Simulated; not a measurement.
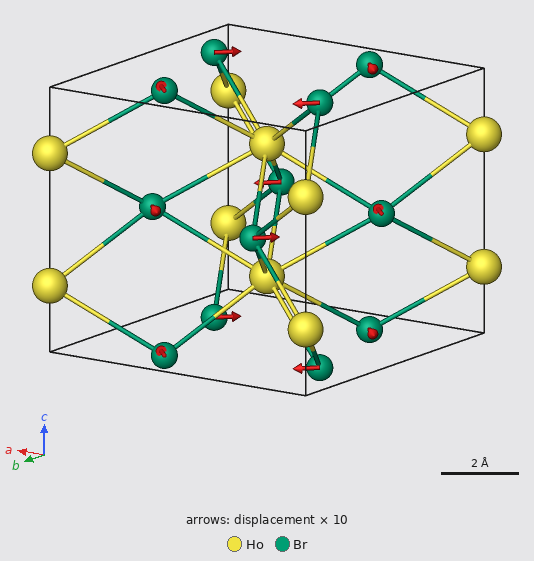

A relaxation of crystalline HoBr2 (a generated structure, set up in I4/mcm) (coarse preliminary run). The starting structure is drawn; red arrows show the displacements (the part carried along by the change of the cell is left out), 10 times their true length.

The picture is a ball-and-stick view of the conventional cell (2 times the calculation's cell), seen from a free direction. Lengths and directions refer to the drawn axes.

Theory: DFT PBE, scalar-relativistic, plane waves, PAW; 4f electrons in the core of a trivalent norm-conserving potential. Set-up: plane-wave cutoff 690 eV; k-point mesh 4 × 4 × 4; occupations gaussian; smearing width 0.1 eV; no spin polarisation; cell and atoms relaxed; force threshold 0.04 eV/Å; at most 70 steps.

**Atoms of which element are displaced furthest, and by how much?**

Bromine: up to 0.073 Å, against 0.000 Å for holmium.

**Describe the change and its energy.**

The largest moves relative to the cell, 0.073 Å, are those of Br atoms. Ho stays in place. The drawn cell changes as follows: a = b 8.133 → 6.991 Å (−14.0 %), c 7.128 → 6.624 Å (−7.1 %); the volume changes by −31.3 %. Among the contacts that change: Br–Ho 3.497 → 3.054 Å, Ho–Ho 3.564 → 3.312 Å. Among the angles between lasting bonds that change: Ho–Br–Ho 61.3° → 65.7°, Ho–Br–Ho 150.6° → 153.9°, Ho–Br–Ho 110.6° → 108.1°. The space group stays I4/mcm (No. 140). The energy falls by 396 meV per atom in 5 accepted moves (6 points after the start). Largest force component: 0.33 eV/Å at the start, 0.00038 eV/Å at the end. Pressure: −6.99 GPa at the start and −0.02 GPa at the end. At 1 point the geometry stayed and the basis and grid were re-selected for the new cell (energy shift of 0.1 meV per atom at most each time). The run took 100 s on 1 thread of Arm Neoverse V1 (shared host), peak memory 0.6 GiB.
